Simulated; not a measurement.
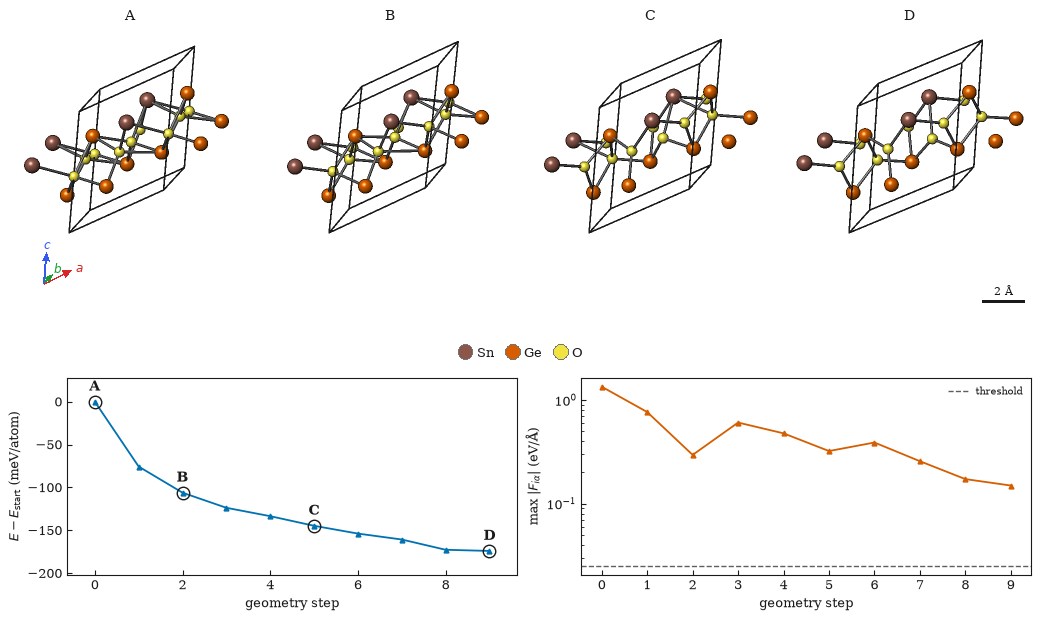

Frames of a relaxation of crystalline SnGe$_{3}$O$_{4}$ (a generated structure, set up in P1) (coarse preliminary run), marked on the history of the run. A ball-and-stick model of the reduced cell, seen slightly off an axis. Lengths and directions refer to the drawn axes.

Theory: DFT PBE, scalar-relativistic, plane waves, PAW. (plane-wave cutoff 420 eV; k-point mesh 4 × 4 × 4; occupations gaussian; smearing width 0.1 eV; no spin polarisation; cell and atoms relaxed; force threshold 0.025 eV/Å; at most 60 steps)

Question: What happens along the run?

Answer: The run was cut off at its time limit before the relaxation converged, so the last structure is only a point on the way. An O atom moves most relative to the cell: 0.85 Å roughly along [3 2 −1]. Largest moves by element: O 0.85 Å, Ge 0.42 Å, Sn 0.26 Å. The volume changes by +9.6 %, with a 5.123 → 5.552 Å (+8.4 %), b 5.408 → 5.123 Å (−5.3 %), c 5.997 → 6.219 Å (+3.7 %), α 63.9° → 64.8°, β 66.6° → 68.2°, γ 89.9° → 88.5°. Near-neighbour distances that change, for instance: Ge–O 2.264 → 3.559 Å, Ge–O 2.169 → 3.455 Å, Ge–O 2.247 → 3.433 Å, O–Sn 2.227 → 3.301 Å. Bonds break, among them: Ge–O (2.17 → 3.46 Å), Ge–O (2.25 → 3.43 Å), Ge–O (2.26 → 3.56 Å), O–Sn (2.23 → 3.30 Å). Bond angles that change, for instance: O–Ge–O 125.5° → 97.5°, O–Ge–O 67.5° → 93.4°, Ge–O–Ge 108.7° → 132.6°. The space group stays P1 (No. 1). The energy falls by 174 meV per atom in 9 geometry steps. The largest force component goes from 1.3 to 0.15 eV/Å. Pressure: −3.22 GPa at the start and −0.20 GPa at the end. The run took 9.7 min on 1 thread of Intel(R) Xeon(R) Processor @ 2.50GHz (Skylake/Cascade Lake), with other jobs on the host, peak memory 0.5 GiB. From step 0 to 2: an O atom moves most (0.27 Å), volume −2.7 %, energy −106 meV per atom. From step 2 to 5: an O atom moves most (0.45 Å), volume +8.7 %, energy −38.6 meV per atom. From step 5 to 9: an O atom moves most (0.50 Å), volume +3.5 %, energy −29.3 meV per atom.

```json
{"step": "0", "E − E(0), meV/atom": "0.00", "largest force component, eV/Å": "1.3460", "pressure, GPa": "-3.22", "volume, Å³/atom": "16.734"}
{"step": "1", "E − E(0), meV/atom": "-75.67", "largest force component, eV/Å": "0.7660", "pressure, GPa": "-0.77", "volume, Å³/atom": "16.801"}
{"step": "2", "E − E(0), meV/atom": "-106.15", "largest force component, eV/Å": "0.2952", "pressure, GPa": "0.37", "volume, Å³/atom": "16.288"}
{"step": "3", "E − E(0), meV/atom": "-123.78", "largest force component, eV/Å": "0.6063", "pressure, GPa": "-0.44", "volume, Å³/atom": "16.954"}
{"step": "4", "E − E(0), meV/atom": "-133.55", "largest force component, eV/Å": "0.4769", "pressure, GPa": "1.46", "volume, Å³/atom": "17.402"}
{"step": "5", "E − E(0), meV/atom": "-144.77", "largest force component, eV/Å": "0.3217", "pressure, GPa": "-0.26", "volume, Å³/atom": "17.710"}
{"step": "6", "E − E(0), meV/atom": "-153.86", "largest force component, eV/Å": "0.3889", "pressure, GPa": "-0.34", "volume, Å³/atom": "18.426"}
{"step": "7", "E − E(0), meV/atom": "-160.77", "largest force component, eV/Å": "0.2567", "pressure, GPa": "-0.46", "volume, Å³/atom": "18.337"}
{"step": "8", "E − E(0), meV/atom": "-172.74", "largest force component, eV/Å": "0.1723", "pressure, GPa": "0.65", "volume, Å³/atom": "18.003"}
{"step": "9", "E − E(0), meV/atom": "-174.10", "largest force component, eV/Å": "0.1493", "pressure, GPa": "-0.20", "volume, Å³/atom": "18.336"}
```

Limits of the set-up: layers or molecules are held without a dispersion correction, so their spacing is unreliable.
